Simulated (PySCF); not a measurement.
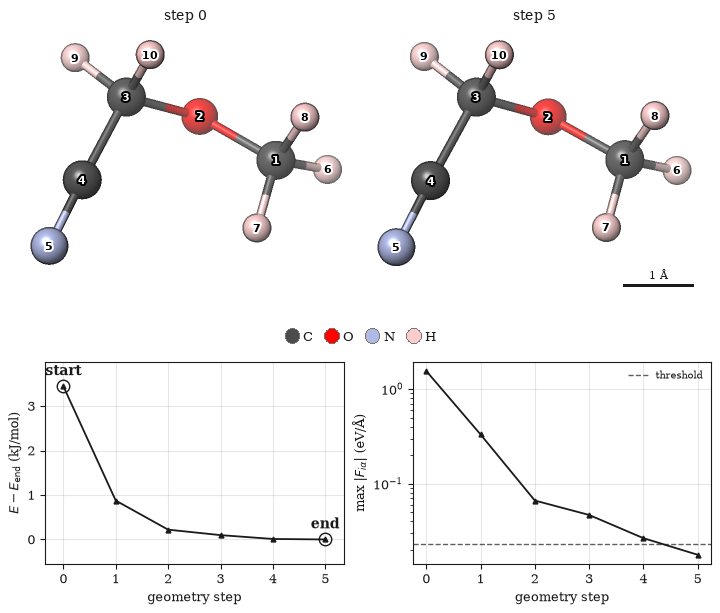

First and last geometry of a relaxation of C₃H₅NO, with the history of the run. Style: ball-and-stick. Shown at a tilt.

The start comes from GFN2-xTB.

The calculation used PySCF 2.14.0, density-fitted response routines, PBE0-D3(BJ)/def2-SVP geometry optimisation, gas phase. 

What do the curves and the structures tell?

It converged. N5 moves most after the best rigid fit: 0.035 Å. By element the largest moves are N 0.035 Å, H 0.030 Å, C 0.017 Å, O 0.009 Å. Some distances before and after: C3–C4 1.454 → 1.476 Å, O2–C3 1.407 → 1.386 Å, C4–N5 1.143 → 1.157 Å, C1–H7 1.096 → 1.106 Å. Over 5 geometry steps the energy falls by 3.44 kJ/mol. The largest force component goes from 1.6 to 0.018 eV/Å.

```csv
step,"E − E(0), kJ/mol","largest force component, eV/Å"
0,0.00,1.5521
1,-2.57,0.3315
2,-3.22,0.0664
3,-3.35,0.0467
4,-3.43,0.0266
5,-3.44,0.0177
```

Cost: the PBE0-D3(BJ)/def2-SVP geometry optimisation behind this (10 atoms in its input) took 11 s of wall time on one thread (processor not recorded).
